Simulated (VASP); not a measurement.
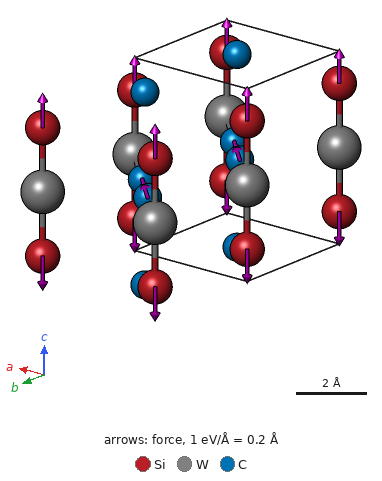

Starting geometry of crystalline Si$_{2}$WC$_{3}$ (a generated structure, set up in Cmmm) with the computed forces as purple arrows. Style: ball-and-stick. Shown: the cell of the calculation, repeated 1 × 2 × 1 with one cell outlined, from a free direction.

The run lets cell and atoms move.

Computed with Kohn-Sham DFT of a periodic cell, PBE, VASP PAW PBE potentials, recommended (VASP).

Input file:
```
SYSTEM = Si2WC3
PREC = Normal
ENCUT = 520
EDIFF = 1E-4
ISMEAR = 0
SIGMA = 0.15
LREAL = .False.
LASPH = .True.
NELM = 60
ALGO = Fast
ISIF = 3
LWAVE = .False.
LCHARG = .False.
GGA = PE
IBRION = 2
NSW = 24
EDIFFG = -0.08
```

Run as
```bash
cat potpaw_PBE.64/Si/POTCAR potpaw_PBE.64/W_sv/POTCAR potpaw_PBE.64/C/POTCAR > POTCAR
mpirun -np 1 vasp_std > vasp.out
```

Is this structure relaxed? If not, where do the atoms go?

It isn't relaxed: the largest force vector, on Si atoms, is 5.36 eV/Å. The atoms end up moving mostly along the starting forces (cosine between the two patterns 0.99). Over 21 geometry steps the energy falls by 1958 meV per atom. The largest force component goes from 5.4 to 0.068 eV/Å. The pressure goes from 10.89 to 0.24 GPa. The largest moves relative to the cell, 0.10 Å, are those of Si atoms. Largest moves by element: Si 0.10 Å, C 0.07 Å. W stays in place. The volume changes by −20.6 %, with a = b 4.185 → 3.435 Å (−17.9 %), c 5.877 → 7.230 Å (+23.0 %), γ 90.2° → 106.6°. Among the contacts that change: C–W 3.056 → 2.156 Å, C–Si 3.113 → 2.331 Å, Si–W 1.957 → 2.511 Å, C–C 1.566 → 1.317 Å. New near contacts form, among them: C–W (3.06 → 2.16 Å). The space group stays Cmmm (No. 65). At step 1 the optimiser overshot: the energy rose above the start, and later steps came back. The volume changes by over a tenth within one run on a fixed set of plane waves, so the end point should be relaxed again from the new cell. It ran on 1 thread of Intel(R) Xeon(R) 6975P-C (Granite Rapids), on a shared host.

Cost: the PBE cell relaxation behind this (6 atoms in its input) needed 2 min of wall time on one MPI rank of Intel Xeon 6975P-C (Granite Rapids). The machine was shared with other jobs.
